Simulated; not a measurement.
BHCl₃O: geometry relaxation

BHCl₃O, multiplicity 2, computed with UKS CAM-B3LYP/def2-SVP.

The input holds or restrains some coordinates. It belongs to a series of runs on one base structure; here: pulled along the bonds that form and break, towards end A. Figures and captions count atoms from 1; the log counts them from 0 in places.

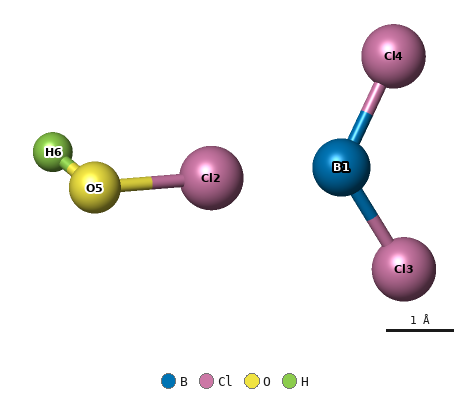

Fig. 1: The structure as given in the input (ball-and-stick view, seen at a tilt; atoms are numbered from 1 in the order of the input). Bond lengths as drawn: B–Cl 1.86 Å, Cl–O 1.89 Å and H–O 1.01 Å.

### The input
```yaml
crystal:
  periodic: [false, false, false]
  atoms:
    - { symbol: B, position_ang: [0.0, 0.0, 0.0] }
    - { symbol: Cl, position_ang: [0.0, 0.0, 2.11] }
    - { symbol: Cl, position_ang: [1.6108, 0.0, -0.93] }
    - { symbol: Cl, position_ang: [-1.6108, 0.0, -0.93] }
    - { symbol: O, position_ang: [0.0, 0.0, 4.0] }
    - { symbol: H, position_ang: [-0.5144, -0.8011, 4.3371] }
magnetization:
  spin_polarized: true
  initial_magnetization: 1
basis:
  gaussian: { orbitals: def2-SVP }
hamiltonian:
  xc: cam_b3lyp
relax:
  f_tol: 0.15
  max_steps: 25
  restrain:
    - { distance: [1, 4], at: 2.79, k: 30.0 }
    - { distance: [0, 1], at: 1.86, k: 30.0 }
```

Hardware: 4 threads of Arm Neoverse V1, 24 GiB of memory available, shared host.

Run as:
```bash
dft run input.yaml --threads 4 --pin off --max-ram 5120MiB --backend cpu --events-out ev --progress --plain --runs-dir out
```

### Log
```
The last accepted step is kept in [file] (removed where the run ends without a failure and the disk answers)
Engine: dft, aarch64-unknown-linux-gnu
Functional definition: CAM-B3LYP
  parameter alpha = 0.19
  parameter beta = 0.46
  parameter omega = 0.33/bohr
  parameter ac = 0.81
  exchange = (1 - alpha - beta)*b88_x + beta*b88_x_sr(omega) + alpha*exact_x + beta*exact_x_lr(omega)
  correlation = (1 - ac)*vwn5_c + ac*lyp_c
879 factors; integrals over basis functions are off by at most 2.3e-4 eV
250 factors; integrals over basis functions are off by at most 2.5e-6 eV
mean field evaluation 1: about -40286.8249 eV, gradient 3.3e1 eV
mean field evaluation 2: about -40200.5365 eV, gradient 1.2e2 eV
mean field evaluation 4: about -40291.7197 eV, gradient 3.7e0 eV
mean field evaluation 8: about -40291.8866 eV, gradient 4.7e-1 eV
mean field evaluation 16: about -40291.8892 eV, gradient 1.1e-3 eV
mean field -40291.88924730 eV, -1480.6996190147 hartree, gradient 4.1e-5 eV, S^2 0.771865; 2 other end points of the search recorded, 0 dependent functions left out
the calculation of the forces begins
reference -40291.88935931 eV, -1480.6996231312 hartree; 33, 32 occupied and 54, 55 virtual orbitals, 879 factors
relax step   1: F+E_penalty+E_count = -40291.88924730 eV  Δ(F+E_penalty+E_count) = +0.000e0 eV  max|allowed force component| = 5.265e0 eV/Å  E_restraint = 13.08750000 eV  max|allowed force component, restraints' pulls added| = 3.977e1 eV/Å  Δτ_max = 0.0000 Å  (68 SCF iters, accepted)
  distance Cl 1 - O 4 = 1.8900 Å
  distance B 0 - Cl 1 = 2.1100 Å
these checks for a lower state are left out or cut short: starts, cluster_reference, orbital_swaps, neighbouring_geometries, increment
879 factors; integrals over basis functions are off by at most 4.9e-4 eV
250 factors; integrals over basis functions are off by at most 2.7e-6 eV
mean field evaluation 32: about -40293.3813 eV, gradient 2.2e-2 eV
mean field -40293.41925495 eV, -1480.7558457588 hartree, gradient 9.7e-6 eV, S^2 0.753707; 0 other end points of the search recorded, 0 dependent functions left out
the calculation of the forces begins
reference -40293.41936561 eV, -1480.7558498257 hartree; 33, 32 occupied and 54, 55 virtual orbitals, 879 factors
relax step   2: F+E_penalty+E_count = -40293.41925495 eV  Δ(F+E_penalty+E_count) = -1.530e0 eV  max|allowed force component| = 4.207e0 eV/Å  E_restraint = 4.64596872 eV  max|allowed force component, restraints' pulls added| = 2.250e1 eV/Å  Δτ_max = 0.1949 Å  (63 SCF iters, accepted)
  distance Cl 1 - O 4 = 2.2363 Å
  distance B 0 - Cl 1 = 1.9161 Å
these checks for a lower state are left out or cut short: starts, cluster_reference, orbital_swaps, neighbouring_geometries, increment
879 factors; integrals over basis functions are off by at most 6.7e-4 eV
250 factors; integrals over basis functions are off by at most 2.9e-6 eV
mean field -40294.13385399 eV, -1480.7821067893 hartree, gradient 9.5e-8 eV, S^2 0.752013; 0 other end points of the search recorded, 0 dependent functions left out
the calculation of the forces begins
reference -40294.13396419 eV, -1480.7821108390 hartree; 33, 32 occupied and 54, 55 virtual orbitals, 879 factors
relax step   3: F+E_penalty+E_count = -40294.13385399 eV  Δ(F+E_penalty+E_count) = -7.146e-1 eV  max|allowed force component| = 9.028e-1 eV/Å  E_restraint = 0.59632445 eV  max|allowed force component, restraints' pulls added| = 5.391e0 eV/Å  Δτ_max = 0.1917 Å  (113 SCF iters, accepted)
  distance Cl 1 - O 4 = 2.6182 Å
  distance B 0 - Cl 1 = 1.7589 Å
these checks for a lower state are left out or cut short: starts, cluster_reference, orbital_swaps, neighbouring_geometries, increment
880 factors; integrals over basis functions are off by at most 6.1e-4 eV
250 factors; integrals over basis functions are off by at most 3.1e-6 eV
mean field evaluation 64: about -40294.1044 eV, gradient 4.6e-5 eV
mean field -40294.10442967 eV, -1480.7810254656 hartree, gradient 7.5e-9 eV, S^2 0.751921; 0 other end points of the search recorded, 0 dependent functions left out
the calculation of the forces begins
reference -40294.10454150 eV, -1480.7810295751 hartree; 33, 32 occupied and 54, 55 virtual orbitals, 880 factors
relax step   4: F+E_penalty+E_count = -40294.10442967 eV  Δ(F+E_penalty+E_count) = +2.942e-2 eV  max|allowed force component| = 1.406e0 eV/Å  E_restraint = 0.04027736 eV  max|allowed force component, restraints' pulls added| = 8.915e-1 eV/Å  Δτ_max = 0.1431 Å  (165 SCF iters, accepted)
  distance Cl 1 - O 4 = 2.7866 Å
  distance B 0 - Cl 1 = 1.8083 Å
these checks for a lower state are left out or cut short: starts, cluster_reference, orbital_swaps, neighbouring_geometries, increment
880 factors; integrals over basis functions are off by at most 5.9e-4 eV
250 factors; integrals over basis functions are off by at most 2.7e-6 eV
mean field evaluation 96: about -40294.1677 eV, gradient 2.6e-5 eV
mean field -40294.16772855 eV, -1480.7833516563 hartree, gradient 6.8e-8 eV, S^2 0.751879; 0 other end points of the search recorded, 0 dependent functions left out
the calculation of the forces begins
reference -40294.16783832 eV, -1480.7833556905 hartree; 33, 32 occupied and 54, 55 virtual orbitals, 880 factors
relax step   5: F+E_penalty+E_count = -40294.16772855 eV  Δ(F+E_penalty+E_count) = -6.330e-2 eV  max|allowed force component| = 1.448e0 eV/Å  E_restraint = 0.03257800 eV  max|allowed force component, restraints' pulls added| = 2.707e-1 eV/Å  Δτ_max = 0.2000 Å  (126 SCF iters, accepted)
  distance Cl 1 - O 4 = 2.7956 Å
  distance B 0 - Cl 1 = 1.8137 Å
these checks for a lower state are left out or cut short: starts, cluster_reference, orbital_swaps, neighbouring_geometries, increment
880 factors; integrals over basis functions are off by at most 5.9e-4 eV
250 factors; integrals over basis functions are off by at most 2.7e-6 eV
mean field -40294.16951613 eV, -1480.7834173489 hartree, gradient 4.2e-8 eV, S^2 0.751883; 0 other end points of the search recorded, 0 dependent functions left out
the calculation of the forces begins
reference -40294.16962575 eV, -1480.7834213773 hartree; 33, 32 occupied and 54, 55 virtual orbitals, 880 factors
relax step   6: F+E_penalty+E_count = -40294.16951613 eV  Δ(F+E_penalty+E_count) = -1.788e-3 eV  max|allowed force component| = 1.436e0 eV/Å  E_restraint = 0.03308209 eV  max|allowed force component, restraints' pulls added| = 2.473e-1 eV/Å  Δτ_max = 0.0225 Å  (113 SCF iters, accepted)
  distance Cl 1 - O 4 = 2.7936 Å
  distance B 0 - Cl 1 = 1.8132 Å
these checks for a lower state are left out or cut short: starts, cluster_reference, orbital_swaps, neighbouring_geometries, increment
880 factors; integrals over basis functions are off by at most 5.9e-4 eV
250 factors; integrals over basis functions are off by at most 2.3e-6 eV
mean field evaluation 128: about -40294.1575 eV, gradient 6.2e-3 eV
mean field -40294.15753213 eV, -1480.7829769448 hartree, gradient 1.5e-7 eV, S^2 0.751955; 0 other end points of the search recorded, 0 dependent functions left out
the calculation of the forces begins
reference -40294.15764234 eV, -1480.7829809950 hartree; 33, 32 occupied and 54, 55 virtual orbitals, 880 factors
relax step   7: F+E_penalty+E_count = -40294.15753213 eV  Δ(F+E_penalty+E_count) = +1.198e-2 eV  max|allowed force component| = 1.539e0 eV/Å  E_restraint = 0.03320762 eV  max|allowed force component, restraints' pulls added| = 9.180e-1 eV/Å  Δτ_max = 0.1952 Å  (106 SCF iters, rejected (line search))
  distance Cl 1 - O 4 = 2.8179 Å
  distance B 0 - Cl 1 = 1.8221 Å
these checks for a lower state are left out or cut short: starts, cluster_reference, orbital_swaps, neighbouring_geometries, increment
880 factors; integrals over basis functions are off by at most 5.9e-4 eV
250 factors; integrals over basis functions are off by at most 2.4e-6 eV
mean field -40294.17260095 eV, -1480.7835307136 hartree, gradient 5.5e-8 eV, S^2 0.751911; 0 other end points of the search recorded, 0 dependent functions left out
the calculation of the forces begins
reference -40294.17271054 eV, -1480.7835347411 hartree; 33, 32 occupied and 54, 55 virtual orbitals, 880 factors
relax step   8: F+E_penalty+E_count = -40294.17260095 eV  Δ(F+E_penalty+E_count) = -3.085e-3 eV  max|allowed force component| = 1.455e0 eV/Å  E_restraint = 0.03067348 eV  max|allowed force component, restraints' pulls added| = 1.436e-1 eV/Å  Δτ_max = 0.0975 Å  (111 SCF iters, accepted)
  distance Cl 1 - O 4 = 2.7955 Å
  distance B 0 - Cl 1 = 1.8151 Å
880 factors; integrals over basis functions are off by at most 5.9e-4 eV
250 factors; integrals over basis functions are off by at most 2.4e-6 eV
mean field evaluation 160: about -40294.0423 eV, gradient 4.3e0 eV
```

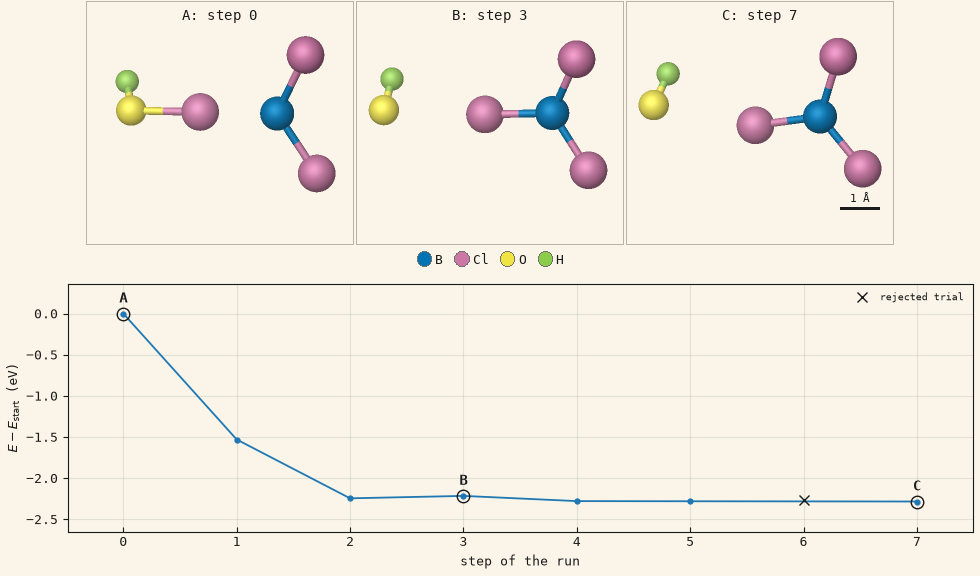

Fig. 2: Frames of the restrained relaxation (ball-and-stick view, seen at a tilt) above the curves, on which the letters mark them (the first geometry is step 0 here and step 1 in the log).

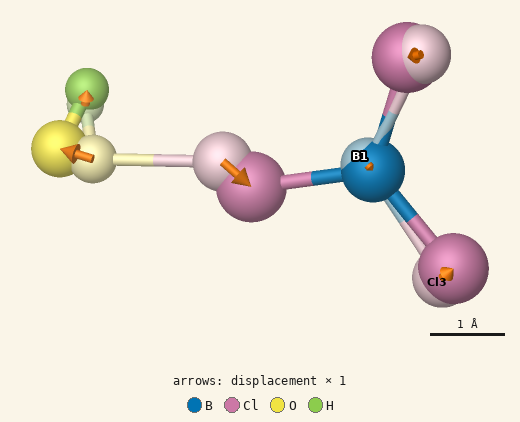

Fig. 3: Start (faint) and end (solid) with the displacements as orange arrows, at true length (ball-and-stick view, seen at a tilt). The two geometries are laid on each other by the best rigid fit. The atom that moves furthest after the best rigid fit is Cl2 (0.52 Å). By element the largest moves are Cl 0.52 Å, O 0.50 Å, H 0.23 Å, B 0.11 Å. Among the contacts that change: Cl2–O5 1.890 → 2.795 Å, B1–Cl2 2.110 → 1.815 Å, B1–Cl3 1.860 → 1.736 Å, O5–H6 1.010 → 0.978 Å. Bonds break: Cl2–O5 (1.89 → 2.80 Å). Over 7 geometry steps the energy falls by 2.283 eV. Largest force component: 5.3 eV/Å at the start, 1.5 eV/Å at the end. The line search rejected the trial step at point 6 (counted from 0) and went back. (Atoms are counted from 1 in the order of the input.)

```
mean field -40294.17260095 eV, -1480.7835307136 hartree, gradient 5.5e-8 eV, S^2 0.751911; 3 other end points of the search recorded, 0 dependent functions left out
the calculation of the forces begins
reference -40294.17271054 eV, -1480.7835347411 hartree; 33, 32 occupied and 54, 55 virtual orbitals, 880 factors
Total energy: -40294.17271054 eV, -1480.7835347411 hartree
Atom 0 at     0.069498    -0.000058    -0.071354 Å, force     0.138562    -0.007579     1.295066 eV/Å
Atom 1 at     0.355236     0.007196     1.721109 Å, force    -0.194215     0.002134    -1.455487 eV/Å
Atom 2 at     1.438472     0.061324    -1.137231 Å, force    -0.054563     0.002702     0.018037 eV/Å
Atom 3 at    -1.557372    -0.071765    -0.688246 Å, force     0.143561     0.006457     0.075144 eV/Å
Atom 4 at    -0.107129    -0.027298     4.477844 Å, force    -0.004438     0.017539     0.068356 eV/Å
Atom 5 at    -0.713106    -0.770500     4.284977 Å, force    -0.028907    -0.021254    -0.001116 eV/Å
Dipole moment:    -0.213698    -0.261855    -0.179088 e Å
```

### Trajectory as extended XYZ (Å, eV, eV/Å), 8 frames, from step=1 to step=8
```
6
Properties=species:S:1:pos:R:3:forces:R:3 step=1 energy=-40291.88925
B     0.0000    0.0000    0.0000   -0.1010  -0.1665  -0.3736
Cl    0.0000    0.0000    2.1100    0.1316   0.1224  -5.2651
Cl    1.6108    0.0000   -0.9300   -2.4223   0.0217   1.5712
Cl   -1.6108    0.0000   -0.9300    2.3980   0.0116   1.5124
O     0.0000    0.0000    4.0000   -0.6796  -1.0695   3.3474
H    -0.5144   -0.8011    4.3371    0.6734   1.0803  -0.7924
6
Properties=species:S:1:pos:R:3:forces:R:3 step=2 energy=-40293.41926
B    -0.0013   -0.0029   -0.0008   -0.0116  -0.0357   0.5857
Cl    0.0051    0.0065    1.9152    0.0835   0.0831  -4.2072
Cl    1.5833    0.0004   -0.9110   -1.9033  -0.0009   1.1679
Cl   -1.5843    0.0002   -0.9123    1.8681  -0.0072   1.1443
O     0.0025    0.0036    4.1515   -0.1766  -0.2767   1.3989
H    -0.5198   -0.8089    4.3444    0.1399   0.2373  -0.0895
6
Properties=species:S:1:pos:R:3:forces:R:3 step=3 energy=-40294.13385
B    -0.0003    0.0000   -0.0353    0.0017  -0.0174  -0.2340
Cl    0.0060    0.0068    1.7236    0.0348   0.0478  -0.6938
Cl    1.5531   -0.0003   -0.8973   -0.9028   0.0005   0.3253
Cl   -1.5543   -0.0006   -0.8977    0.8904  -0.0036   0.3330
O     0.0069    0.0111    4.3417   -0.1836  -0.2883   0.2360
H    -0.5258   -0.8181    4.3521    0.1595   0.2610   0.0335
6
Properties=species:S:1:pos:R:3:forces:R:3 step=4 energy=-40294.10443
B     0.0124   -0.0885   -0.1073    0.0705   0.9983   0.9497
Cl    0.0464    0.0360    1.6964   -0.0117  -0.3370  -1.4064
Cl    1.5038    0.0532   -1.0069   -0.1507  -0.3235   0.2040
Cl   -1.5082    0.0246   -0.9563    0.1014  -0.3203   0.1761
O     0.0053   -0.0163    4.4822   -0.1093  -0.1632   0.0705
H    -0.5741   -0.8101    4.4789    0.0998   0.1457   0.0061
6
Properties=species:S:1:pos:R:3:forces:R:3 step=5 energy=-40294.16773
B     0.0479    0.0121   -0.0936    0.1322  -0.0183   1.3287
Cl    0.2453    0.0527    1.7089   -0.1176  -0.0075  -1.4478
Cl    1.4657    0.0279   -1.0942   -0.0139   0.0171   0.0057
Cl   -1.5427   -0.0597   -0.7884    0.0294   0.0144   0.0437
O    -0.0605   -0.0433    4.4860    0.1984   0.2650   0.1110
H    -0.6701   -0.7908    4.3684   -0.2285  -0.2707  -0.0412
6
Properties=species:S:1:pos:R:3:forces:R:3 step=6 energy=-40294.16952
B     0.0514    0.0092   -0.0885    0.1231  -0.0186   1.3109
Cl    0.2641    0.0408    1.7119   -0.1297  -0.0033  -1.4358
Cl    1.4617    0.0345   -1.0995   -0.0245   0.0142   0.0021
Cl   -1.5465   -0.0607   -0.7697    0.0627   0.0132   0.0511
O    -0.0702   -0.0378    4.4844    0.1769   0.2418   0.1137
H    -0.6749   -0.7870    4.3484   -0.2084  -0.2473  -0.0419
6
Properties=species:S:1:pos:R:3:forces:R:3 step=7 energy=-40294.15753 accepted=F
B     0.0861    0.0158   -0.0550    0.0570  -0.2508   1.3020
Cl    0.4502   -0.0153    1.7301   -0.3025   0.0939  -1.5393
Cl    1.4195    0.0659   -1.1688   -0.1785   0.0653   0.0472
Cl   -1.5770   -0.0906   -0.5990    0.4574   0.0948   0.1329
O    -0.1575   -0.0125    4.4816   -0.3263  -0.4043  -0.1016
H    -0.7357   -0.7643    4.1982    0.2930   0.4011   0.1587
6
Properties=species:S:1:pos:R:3:forces:R:3 step=8 energy=-40294.17260
B     0.0695   -0.0001   -0.0714    0.1386  -0.0076   1.2951
Cl    0.3552    0.0072    1.7211   -0.1942   0.0021  -1.4555
Cl    1.4385    0.0613   -1.1372   -0.0546   0.0027   0.0180
Cl   -1.5574   -0.0718   -0.6882    0.1436   0.0065   0.0751
O    -0.1071   -0.0273    4.4778   -0.0044   0.0175   0.0684
H    -0.7131   -0.7705    4.2850   -0.0289  -0.0213  -0.0011
```

### Key numbers

```csv
quantity,value
outcome,converged under the restraints of the input
total energy,−40294.1727 eV
mean-field energy,−40294.1727 eV
⟨S²⟩,0.752
"largest force (length of the vector) at the end, held atoms and coordinates included",1.468 eV/Å
wall time,44 s (CPU time 2.8 min)
peak memory,0.33 GiB
```
